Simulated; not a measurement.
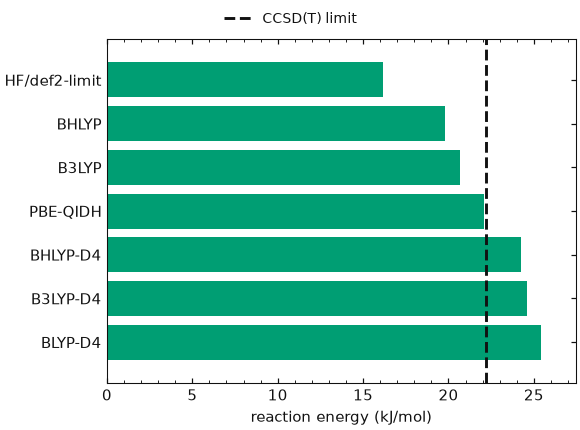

Electronic reaction energy of SiPH₅SO (O[SiH2]PS) + BNH₄ (BN) → BPNH₅S (NBPS) + SiH₄O (O[SiH3]) (SMILES in brackets) at several levels (functionals in def2-TZVPP unless a basis is named), isolated molecules at PBE0-D4 triple-zeta geometries, minima by their frequencies, no zero-point or thermal terms. The line is frozen-core CCSD(T) at the basis limit (MP2 extrapolated from triple and quadruple zeta, plus CCSD(T) less MP2 in a smaller set). PBE-QIDH holds a correlation term that converges slowly with the basis, so part of the distance to the limit is basis error. No dispersion term is added to BHLYP, B3LYP and PBE-QIDH.

### What do zero-point energy and temperature add?

Zero-point change −2.2 kJ/mol; at 298.15 K and 1 bar the CCSD(T) limit plus thermal terms gives an enthalpy of reaction of 20.0 and a free energy of 12.6 kJ/mol (harmonic PBE0-D4 modes, ideal gas).

### Which level comes closest to the line (CCSD(T) limit), and which misses most?

Closest PBE-QIDH (22.1 kJ/mol), against 22.2 kJ/mol; farthest HF/def2-limit (16.2 kJ/mol).

Known limits of this run: one conformer of each flexible molecule.
